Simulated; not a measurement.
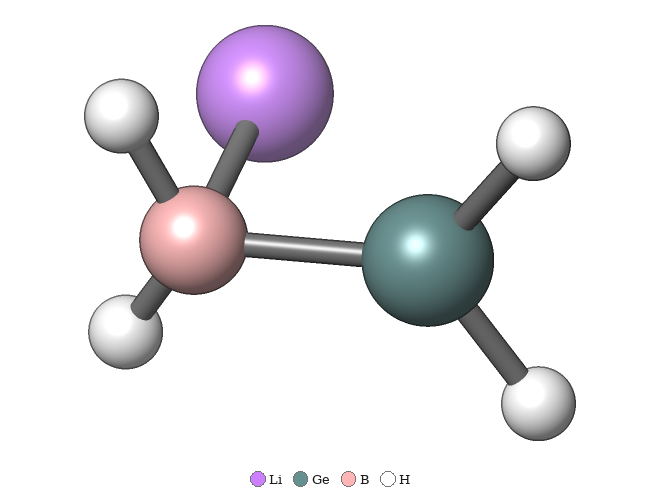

The picture shows a molecular structure as a ball-and-stick model.

Computed geometry: PBE0-D4/def2-TZVP optimisation. No frequency run is at hand to confirm it as a minimum.

Count the atoms of each element.

BGeH₄Li, 7 atoms: 1 boron, 1 germanium, 4 hydrogen and 1 lithium.

How many atoms are distinct by symmetry?

5: 1 Li, 1 Ge, 1 B, 2 H, 2 H.

How many bonds of each kind are drawn?

2 Ge–H, 2 B–H, 1 B–Ge, 1 B–Li. Sticks follow a distance rule.

Give the symmetry (Schoenflies symbol).

Cs.

The PBE0-D4/def2-TZVP relaxation behind this (7 atoms in its input) needed 31 s (wall time) on 2 threads of Arm Neoverse V2. The host was shared, and the program was a development build.
